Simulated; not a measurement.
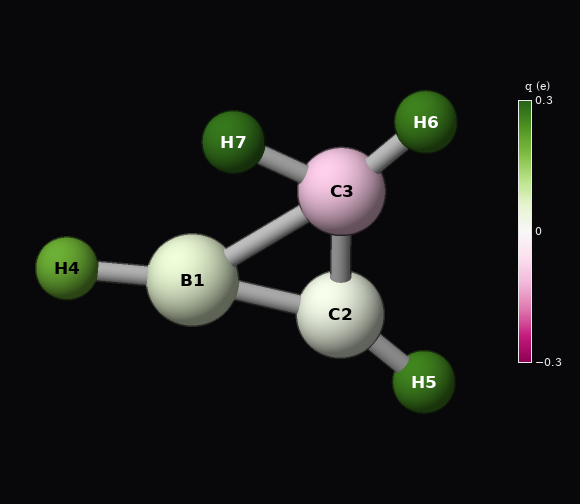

Atoms are coloured by their Mulliken charges. Charge +1, singlet. The computed structure is the end point of a PBE0-D4/def2-TZVP optimisation. No frequency run is at hand to confirm it as a minimum. Level of theory: RKS PBE0-D4/def2-TZVP.

> Which atom carries the highest charge (most positive or least negative)?

H7 (0.28 e).

> And the lowest?

C3 (−0.10 e).

Give the Mulliken charges atom by atom.

```
atom  value (e)
  B1       0.06
  C2       0.03
  C3      −0.10
  H4       0.20
  H5       0.26
  H6       0.27
  H7       0.28
```

Mulliken values depend strongly on the basis set and can even reverse the polarity of a bond.

Cost: the PBE0-D4/def2-TZVP relaxation behind this (7 atoms in its input) took 16 s on 2 threads of Arm Neoverse V1. The host was shared with other jobs. The program was a development build.
